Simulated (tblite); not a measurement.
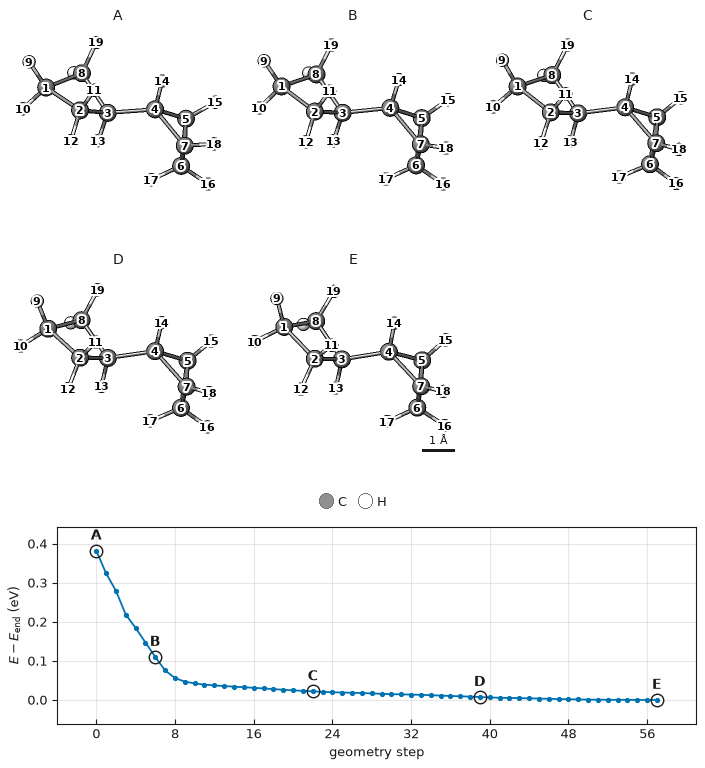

Frames of a relaxation of C8H12, marked on the history of the run. The picture is a ball-and-stick view, seen from a free direction.

The calculation used GFN2-xTB geometry optimisation, gas phase in tblite 0.8.0. 

> Describe the path.

The largest move after the best rigid fit is that of an H atom, 0.49 Å. Largest moves by element: H 0.49 Å, C 0.19 Å. Near-neighbour distances that change, for instance: C–C 1.541 → 1.490 Å, C–C 1.567 → 1.542 Å, C–H 1.087 → 1.070 Å, C–C 1.478 → 1.495 Å. Among the angles between lasting bonds that change: C–C–H 113.0° → 133.5°, C–C–H 114.1° → 133.5°, C–C–H 124.0° → 130.8°. The energy falls by 0.382 eV in 57 geometry steps. From step 0 to 6: H atoms move most (0.21 Å), energy −0.272 eV. From step 6 to 22: H atoms move most (0.12 Å), energy −0.088 eV. From step 22 to 39: an H atom moves most (0.20 Å), energy −0.015 eV. From step 39 to 57: an H atom moves most (0.17 Å), energy −0.007 eV.

```json
{"step": "0", "E − E(0), eV": "0.0000"}
{"step": "1", "E − E(0), eV": "-0.0584"}
{"step": "2", "E − E(0), eV": "-0.1028"}
{"step": "3", "E − E(0), eV": "-0.1638"}
{"step": "4", "E − E(0), eV": "-0.1980"}
{"step": "5", "E − E(0), eV": "-0.2352"}
{"step": "6", "E − E(0), eV": "-0.2722"}
{"step": "7", "E − E(0), eV": "-0.3068"}
{"step": "8", "E − E(0), eV": "-0.3262"}
{"step": "9", "E − E(0), eV": "-0.3354"}
{"step": "10", "E − E(0), eV": "-0.3400"}
{"step": "12", "E − E(0), eV": "-0.3451"}
{"step": "15", "E − E(0), eV": "-0.3498"}
{"step": "17", "E − E(0), eV": "-0.3528"}
{"step": "20", "E − E(0), eV": "-0.3577"}
{"step": "22", "E − E(0), eV": "-0.3603"}
{"step": "25", "E − E(0), eV": "-0.3633"}
{"step": "27", "E − E(0), eV": "-0.3647"}
{"step": "30", "E − E(0), eV": "-0.3674"}
{"step": "32", "E − E(0), eV": "-0.3686"}
{"step": "35", "E − E(0), eV": "-0.3711"}
{"step": "37", "E − E(0), eV": "-0.3729"}
{"step": "40", "E − E(0), eV": "-0.3759"}
{"step": "42", "E − E(0), eV": "-0.3772"}
{"step": "45", "E − E(0), eV": "-0.3787"}
{"step": "47", "E − E(0), eV": "-0.3800"}
{"step": "50", "E − E(0), eV": "-0.3814"}
{"step": "52", "E − E(0), eV": "-0.3818"}
{"step": "55", "E − E(0), eV": "-0.3822"}
{"step": "57", "E − E(0), eV": "-0.3823"}
```
